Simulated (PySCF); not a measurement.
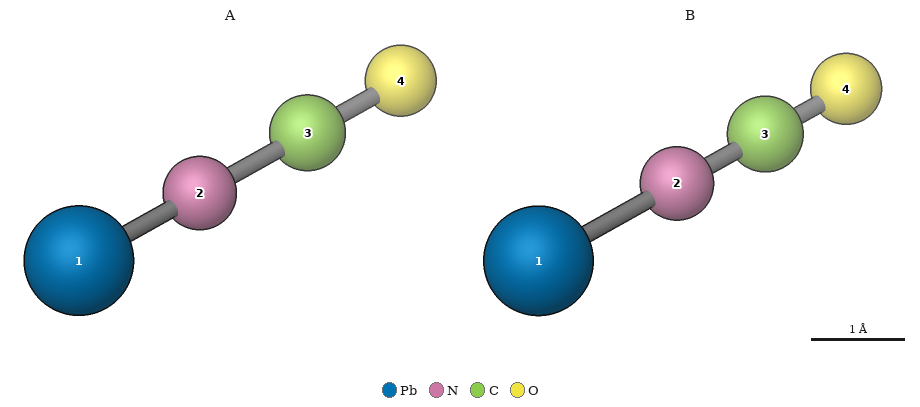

Two geometries of PbCNO (charge +3), drawn at one scale. One is the start of a relaxation, the other its converged end. The picture is a ball-and-stick view, seen from a free direction.

Computed with RKS r2SCAN, Pb def2-SVP with ECP60, N def2-SVP, C def2-SVP, O def2-SVP; non-relativistic Hamiltonian with scalar-relativistic core potentials; density fitting (PySCF 2.14.0). Set-up: symmetry kept (C∞v).

### Which one is relaxed?

Structure B is the relaxed one. The start is a saddle point found before, displaced along its imaginary mode. After 6 geometry steps the energy has fallen by 349.3 kJ/mol. The largest force component goes from 16 to 0.0093 eV/Å. The atom that moves furthest after the best rigid fit is N2 (0.24 Å). By element the largest moves are N 0.24 Å, O 0.21 Å, C 0.03 Å, Pb 0.01 Å. Some distances before and after: N2–C3 1.534 → 1.258 Å, Pb1–N2 1.720 → 1.971 Å, C3–O4 1.328 → 1.151 Å.

Time and hardware: the PySCF run behind this (4 atoms in its input) needed 3.1 min of wall time on 2 threads of Arm Neoverse V1. The host was shared with other jobs.
